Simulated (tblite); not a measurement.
Run report: ZnBH₂F, geometry relaxation

- system: ZnBH₂F
- method: IPEA1-xTB, R-SCC, ALPB solvent acetone (tblite 0.8.0)

The geometry: force field.

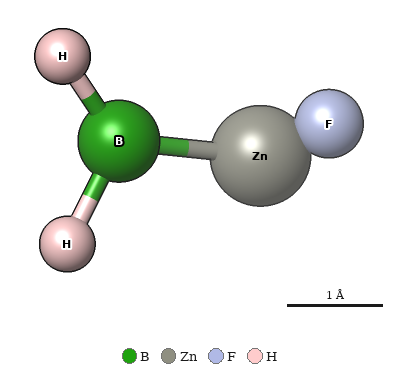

Figure 1. The structure as given in the input (ball-and-stick view, seen at a tilt). Sticks mark near contacts.

Results in brief

| quantity | value |
| --- | --- |
| outcome | converged |
| total energy | −8.775663 hartree |
| largest force | 0.016 eV/Å |
| dipole moment | 3.58 D |
| hardware | 1 thread of Intel Xeon (Granite Rapids), 192 GiB of memory available, shared host |
| wall time | 0.68 s |
| peak memory | 0.11 GiB |

Input file (xtb_job.py)
```python
# IPEA1-xTB geometry optimisation with ASE
import json
import numpy as np
from ase.io.zmatrix import parse_zmatrix
from tblite.ase import TBLite
from ase.units import Debye
from ase.optimize import BFGS

system = parse_zmatrix("""
B
Zn 1 1.616064
F 2 0.806847 1 136.5664
H 1 1.14673 2 133.2135 3 33.75928
H 1 1.218144 4 115.09801 2 173.5055
""")
start = system.get_positions()

system.calc = TBLite(method="IPEA1-xTB", solvation=("alpb", "acetone"), verbosity=0)
opt = BFGS(system, trajectory="opt.traj", logfile="-")
done = opt.run(fmax=0.02, steps=300)
print("converged:", done, "after", opt.nsteps, "steps")
print(f"Potential energy: {system.get_potential_energy():.6f} eV")
print(f"Dipole: {np.linalg.norm(system.get_dipole_moment()) / Debye:.4f} D")
print("Charges:", np.round(system.get_charges(), 4))
print("Final positions (angstrom):")
for a in system:
    print(f"{a.symbol:<2} {a.x:12.6f} {a.y:12.6f} {a.z:12.6f}")
print(f"largest displacement {np.linalg.norm(system.positions - start, axis=1).max():.4f} angstrom")
json.dump(dict(energy=system.get_potential_energy(), forces=system.get_forces().tolist(), dipole=system.get_dipole_moment().tolist(), charges=system.get_charges().tolist(),
               symbols=system.get_chemical_symbols(), start=start.tolist(), final=system.positions.tolist(), success=bool(done)), open("results.json", "w"))
```

Command:
```bash
python xtb_job.py
```

Output
```
Step     Time          Energy          fmax
BFGS:    0 17:31:24      -30.763297     1437.500697
BFGS:    1 17:31:24     -217.264533       83.436347
BFGS:    2 17:31:24     -228.258175       69.487249
BFGS:    3 17:31:24     -234.192540       30.501734
BFGS:    4 17:31:24     -236.981173        6.303873
BFGS:    5 17:31:24     -237.377315        3.905709
BFGS:    6 17:31:24     -237.839699        1.609201
BFGS:    7 17:31:24     -237.927287        1.860628
BFGS:    8 17:31:24     -237.999152        1.677212
BFGS:    9 17:31:24     -238.100864        1.490557
BFGS:   10 17:31:24     -238.184935        1.258842
BFGS:   11 17:31:24     -238.230756        0.977088
BFGS:   12 17:31:24     -238.261856        0.897565
BFGS:   13 17:31:24     -238.272193        1.055948
BFGS:   14 17:31:24     -238.286728        1.096249
BFGS:   15 17:31:24     -238.300858        0.953562
BFGS:   16 17:31:24     -238.308488        0.762148
BFGS:   17 17:31:24     -238.313918        0.623925
BFGS:   18 17:31:24     -238.323763        0.462172
BFGS:   19 17:31:24     -238.339193        0.599172
BFGS:   20 17:31:24     -238.364207        0.819942
BFGS:   21 17:31:24     -238.398943        1.072796
BFGS:   22 17:31:24     -238.444138        1.083494
BFGS:   23 17:31:24     -238.513870        0.840435
BFGS:   24 17:31:24     -238.562580        0.976466
BFGS:   25 17:31:24     -238.626744        0.675734
BFGS:   26 17:31:24     -238.667453        0.503321
BFGS:   27 17:31:24     -238.672207        0.759918
BFGS:   28 17:31:24     -238.704014        0.654951
BFGS:   29 17:31:24     -238.716134        0.399151
BFGS:   30 17:31:24     -238.721079        0.283303
BFGS:   31 17:31:24     -238.725499        0.296184
BFGS:   32 17:31:24     -238.728420        0.266753
BFGS:   33 17:31:24     -238.732642        0.245837
BFGS:   34 17:31:24     -238.736110        0.233618
BFGS:   35 17:31:24     -238.738190        0.229647
BFGS:   36 17:31:24     -238.739096        0.239858
BFGS:   37 17:31:24     -238.739521        0.269412
BFGS:   38 17:31:24     -238.739875        0.269013
BFGS:   39 17:31:24     -238.740370        0.285127
BFGS:   40 17:31:24     -238.740919        0.259235
BFGS:   41 17:31:24     -238.741397        0.269753
BFGS:   42 17:31:24     -238.741842        0.243389
BFGS:   43 17:31:25     -238.742483        0.224886
BFGS:   44 17:31:25     -238.743828        0.192912
BFGS:   45 17:31:25     -238.745997        0.173498
BFGS:   46 17:31:25     -238.751573        0.299181
BFGS:   47 17:31:25     -238.757538        0.312448
BFGS:   48 17:31:25     -238.761404        0.720944
BFGS:   49 17:31:25     -238.767931        0.585302
BFGS:   50 17:31:25     -238.772192        0.513272
BFGS:   51 17:31:25     -238.774874        0.548552
BFGS:   52 17:31:25     -238.777909        0.503526
BFGS:   53 17:31:25     -238.787912        0.259402
BFGS:   54 17:31:25     -238.790050        0.341086
BFGS:   55 17:31:25     -238.794015        0.149083
BFGS:   56 17:31:25     -238.794729        0.091302
BFGS:   57 17:31:25     -238.795291        0.065921
BFGS:   58 17:31:25     -238.795476        0.035737
BFGS:   59 17:31:25     -238.795551        0.031396
BFGS:   60 17:31:25     -238.795578        0.035781
BFGS:   61 17:31:25     -238.795623        0.048141
BFGS:   62 17:31:25     -238.795668        0.053961
BFGS:   63 17:31:25     -238.795838        0.068660
BFGS:   64 17:31:25     -238.796142        0.140530
BFGS:   65 17:31:25     -238.796793        0.092257
BFGS:   66 17:31:25     -238.785812        0.450218
BFGS:   67 17:31:25     -238.797739        0.070249
BFGS:   68 17:31:25     -238.797962        0.016367
converged: True after 68 steps
Potential energy: -238.797962 eV
Dipole: 3.5781 D
Charges: [ 0.0086  0.4035 -0.4695  0.0289  0.0286]
Final positions (angstrom):
B     -0.304032    -0.177936    -0.305774
Zn     1.566327     0.346978     0.532709
F      3.037300     0.865571     1.147675
H     -0.845380     0.526605    -1.087803
H     -0.866383    -1.179356    -0.021188
largest displacement 1.4531 angstrom
```

Trajectory as extended XYZ (Å, eV, eV/Å), 20 of the 69 frames kept, from step=0 to step=68
```
5
Properties=species:S:1:pos:R:3:forces:R:3 step=0 energy=-30.76330
B     0.0000    0.0000    0.0000  -31.7894  -4.0995   0.0761
Zn    1.6161    0.0000    0.0000  -1010.0181 -985.3946  -1.6986
F     2.2020    0.5547    0.0000  1044.9582 987.1521   1.2031
H    -0.7852    0.6948   -0.4644   -1.6774   1.2178  -0.0290
H    -0.4450   -0.8677    0.7300   -1.4732   1.1243   0.4485
5
Properties=species:S:1:pos:R:3:forces:R:3 step=4 energy=-236.98117
B    -0.1446   -0.1212    0.0379   -1.7134   1.7649  -2.5723
Zn    1.9306   -0.4577   -0.0617   -1.7034  -4.5738  -1.0078
F     2.2630    1.0235    0.0366    2.3596   5.8095   0.6490
H    -0.9197    0.8283   -0.5388    2.4881  -2.7314   1.7324
H    -0.5414   -0.8911    0.7917   -1.4308  -0.2692   1.1987
5
Properties=species:S:1:pos:R:3:forces:R:3 step=7 energy=-237.92729
B    -0.1580   -0.1659   -0.0309    0.6954  -1.5826   0.6883
Zn    2.0036   -0.4970   -0.1472   -1.5291   0.2020  -0.4602
F     2.1745    1.1832    0.0890    0.7381   0.7300   0.3077
H    -0.7986    0.7079   -0.4736    0.2314   0.2874  -0.4428
H    -0.6336   -0.8464    0.8284   -0.1357   0.3632  -0.0931
5
Properties=species:S:1:pos:R:3:forces:R:3 step=11 energy=-238.23076
B    -0.1669   -0.3628   -0.0249    0.6017   0.6236   0.1187
Zn    1.9485   -0.3483   -0.2834   -0.9755  -0.0549   0.0059
F     2.1723    1.2845    0.1832    0.4761   0.2050   0.0712
H    -0.6248    0.6281   -0.5049   -0.0399  -0.3895  -0.2248
H    -0.7413   -0.8196    0.8957   -0.0623  -0.3842   0.0290
5
Properties=species:S:1:pos:R:3:forces:R:3 step=14 energy=-238.28673
B    -0.1519   -0.3323    0.0058    0.0486  -0.1659   0.2139
Zn    1.9108   -0.2950   -0.2972   -0.4779  -0.6726  -0.1561
F     2.2018    1.2645    0.2053    0.6234   0.8634   0.2603
H    -0.6292    0.5983   -0.5415   -0.2864   0.0032  -0.1481
H    -0.7436   -0.8537    0.8932    0.0924  -0.0282  -0.1700
5
Properties=species:S:1:pos:R:3:forces:R:3 step=18 energy=-238.32376
B    -0.1334   -0.3366    0.0286   -0.1366   0.0486  -0.4048
Zn    1.9208   -0.2486   -0.3435   -0.3712  -0.0115   0.2417
F     2.2092    1.3243    0.2877    0.4258   0.1798   0.0012
H    -0.6672    0.5332   -0.5842   -0.0760  -0.1443   0.1032
H    -0.7415   -0.8904    0.8769    0.1580  -0.0726   0.0588
5
Properties=species:S:1:pos:R:3:forces:R:3 step=21 energy=-238.39894
B    -0.1325   -0.3957   -0.0709   -0.7951   0.6989  -0.1737
Zn    1.9199   -0.0842   -0.3324   -0.2485   0.4284   0.3596
F     2.2809    1.4353    0.4722    0.2119  -0.3518  -0.2343
H    -0.8488    0.4050   -0.6436    0.5740  -0.7113   0.2972
H    -0.6316   -0.9785    0.8403    0.2577  -0.0642  -0.2488
5
Properties=species:S:1:pos:R:3:forces:R:3 step=25 energy=-238.62674
B    -0.1873   -0.4284   -0.1954   -0.1093  -0.0540   0.4744
Zn    1.6922    0.5047   -0.2599    0.2475   0.2927   0.4269
F     2.5545    1.5249    0.8378   -0.0989  -0.2524  -0.3753
H    -1.1083    0.0035   -0.8077    0.0304  -0.2859   0.0756
H    -0.3633   -1.2229    0.6908   -0.0697   0.2996  -0.6017
5
Properties=species:S:1:pos:R:3:forces:R:3 step=29 energy=-238.71613
B    -0.2372   -0.3758   -0.1923    0.3926  -0.0549   0.0468
Zn    1.5354    0.7790   -0.1141   -0.1216   0.0356   0.1782
F     2.7167    1.4576    0.8774    0.0586   0.0308  -0.1240
H    -1.1933   -0.1724   -0.8481   -0.1381   0.0145  -0.0575
H    -0.2337   -1.3066    0.5426   -0.1915  -0.0260  -0.0436
5
Properties=species:S:1:pos:R:3:forces:R:3 step=32 energy=-238.72842
B    -0.2454   -0.3603   -0.1840    0.2094   0.0108  -0.1355
Zn    1.4855    0.8539   -0.0519   -0.2507  -0.0755   0.0511
F     2.7690    1.4184    0.8570    0.1647   0.1148  -0.0100
H    -1.2054   -0.2065   -0.8545   -0.0121   0.0920  -0.0104
H    -0.2159   -1.3237    0.4990   -0.1113  -0.1421   0.1049
5
Properties=species:S:1:pos:R:3:forces:R:3 step=36 energy=-238.73910
B    -0.2369   -0.3644   -0.1818   -0.0717  -0.0159   0.0265
Zn    1.4255    0.9282    0.0133   -0.1448  -0.1862   0.0437
F     2.8270    1.3576    0.8122    0.1660   0.1369   0.0046
H    -1.1868   -0.1947   -0.8659    0.0326   0.0300  -0.0331
H    -0.2409   -1.3449    0.4877    0.0179   0.0352  -0.0418
5
Properties=species:S:1:pos:R:3:forces:R:3 step=39 energy=-238.74037
B    -0.2453   -0.3523   -0.1793   -0.0433  -0.0095   0.0087
Zn    1.4072    0.9437    0.0549   -0.2011  -0.1860  -0.0116
F     2.8480    1.3289    0.7934    0.2305   0.1614   0.0459
H    -1.1925   -0.1908   -0.8681    0.0183   0.0528  -0.0375
H    -0.2295   -1.3476    0.4648   -0.0044  -0.0187  -0.0055
5
Properties=species:S:1:pos:R:3:forces:R:3 step=43 energy=-238.74248
B    -0.2551   -0.3471   -0.1767    0.0000   0.0351  -0.0406
Zn    1.3958    0.9420    0.0834   -0.0940  -0.1386   0.0315
F     2.8632    1.3006    0.7939    0.1692   0.1470   0.0186
H    -1.1837   -0.1606   -0.8859    0.0129  -0.0375   0.0368
H    -0.2324   -1.3530    0.4510   -0.0881  -0.0060  -0.0463
5
Properties=species:S:1:pos:R:3:forces:R:3 step=47 energy=-238.75754
B    -0.2699   -0.3386   -0.2072    0.0637   0.0081  -0.0730
Zn    1.4605    0.8475    0.1651   -0.1689  -0.2218   0.0825
F     2.8965    1.2818    0.9118    0.0564   0.0861  -0.0364
H    -1.1286   -0.0280   -0.9689    0.1063  -0.1297   0.1944
H    -0.3707   -1.3808    0.3649   -0.0575   0.2573  -0.1676
5
Properties=species:S:1:pos:R:3:forces:R:3 step=50 energy=-238.77219
B    -0.2770   -0.3165   -0.2173    0.1382   0.0386  -0.0900
Zn    1.4913    0.7824    0.2520   -0.4169  -0.2978  -0.0312
F     2.9279    1.2378    0.9472    0.2514   0.1384   0.0673
H    -1.0849    0.0538   -1.0011    0.0140  -0.0020   0.0615
H    -0.4696   -1.3756    0.2848    0.0133   0.1227  -0.0076
5
Properties=species:S:1:pos:R:3:forces:R:3 step=54 energy=-238.79005
B    -0.2981   -0.2452   -0.2737   -0.0735  -0.0647  -0.0550
Zn    1.5355    0.5635    0.4507   -0.2193  -0.1365  -0.0657
F     3.0096    1.0381    1.0742    0.0803   0.0548   0.0243
H    -0.9553    0.3298   -1.0842    0.1078  -0.1615   0.1993
H    -0.7039   -1.3043    0.0987    0.1046   0.3079  -0.1028
5
Properties=species:S:1:pos:R:3:forces:R:3 step=57 energy=-238.79529
B    -0.2918   -0.2395   -0.2862    0.0044  -0.0032   0.0080
Zn    1.5537    0.5201    0.4273   -0.0476  -0.0456  -0.0010
F     2.9949    1.0368    1.1050    0.0221   0.0282  -0.0114
H    -0.9531    0.3420   -1.0781    0.0071  -0.0158   0.0227
H    -0.7159   -1.2776    0.0977    0.0140   0.0363  -0.0183
5
Properties=species:S:1:pos:R:3:forces:R:3 step=61 energy=-238.79562
B    -0.2921   -0.2287   -0.2904   -0.0248  -0.0104  -0.0024
Zn    1.5600    0.4877    0.4417   -0.0352  -0.0249  -0.0104
F     2.9985    1.0130    1.1152    0.0391   0.0281  -0.0012
H    -0.9392    0.3712   -1.0805    0.0158  -0.0039   0.0204
H    -0.7394   -1.2613    0.0797    0.0050   0.0112  -0.0065
5
Properties=species:S:1:pos:R:3:forces:R:3 step=64 energy=-238.79614
B    -0.3005   -0.1993   -0.2999   -0.0595  -0.0008  -0.0598
Zn    1.5754    0.3848    0.5004   -0.1010  -0.0510  -0.0183
F     3.0210    0.9246    1.1456    0.0431   0.0144   0.0102
H    -0.8677    0.4821   -1.0908    0.0534  -0.0849   0.0942
H    -0.8404   -1.2104    0.0103    0.0640   0.1223  -0.0264
5
Properties=species:S:1:pos:R:3:forces:R:3 step=68 energy=-238.79796
B    -0.3040   -0.1779   -0.3058    0.0111   0.0045   0.0002
Zn    1.5663    0.3470    0.5327    0.0123   0.0049   0.0086
F     3.0373    0.8656    1.1477   -0.0106  -0.0084   0.0011
H    -0.8454    0.5266   -1.0878   -0.0043   0.0094  -0.0126
H    -0.8664   -1.1794   -0.0212   -0.0085  -0.0105   0.0028
```

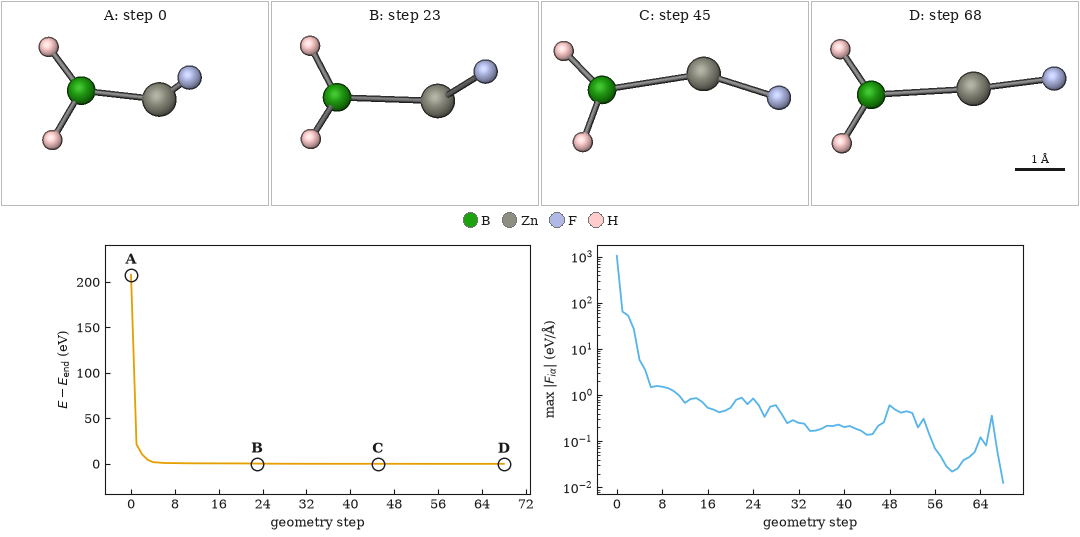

Figure 2. Frames of the relaxation (ball-and-stick view, seen at a tilt) above the curves, on which the letters mark them (steps are counted from 0).

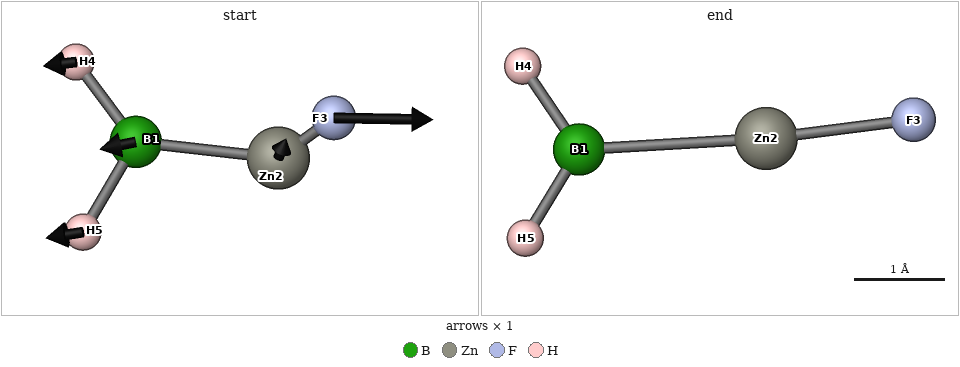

Figure 3. Before (left) and after (right) the relaxation, at one scale (ball-and-stick view, seen at a tilt). The black arrows give the displacements, at true length. The energy falls by 208.035 eV in 68 geometry steps. The largest force component goes from 1000 to 0.013 eV/Å. F3 moves most after the best rigid fit: 1.12 Å. Largest moves by element: F 1.12 Å, H 0.44 Å, B 0.42 Å, Zn 0.26 Å. Among the contacts that change: Zn2–F3 0.807 → 1.677 Å, B1–Zn2 1.616 → 2.116 Å, B1–H4 1.147 → 1.184 Å, B1–H5 1.218 → 1.183 Å. Among the angles that change: B1–Zn2–F3 136.6° → 176.1°, Zn2–B1–H4 133.2° → 121.2°, Zn2–B1–H5 111.4° → 122.3°. (Atoms are counted from 1 in the order of the input.)

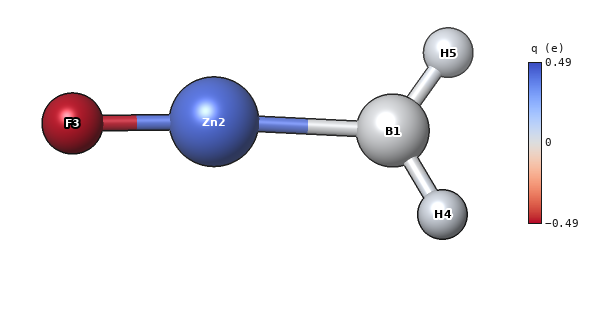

Figure 4. Mulliken charges, as the colour of each atom (ball-and-stick view, seen at a tilt; atoms are numbered from 1 in the order of the input). By element: B +0.01, Zn +0.40, F −0.47 and H +0.03 e.
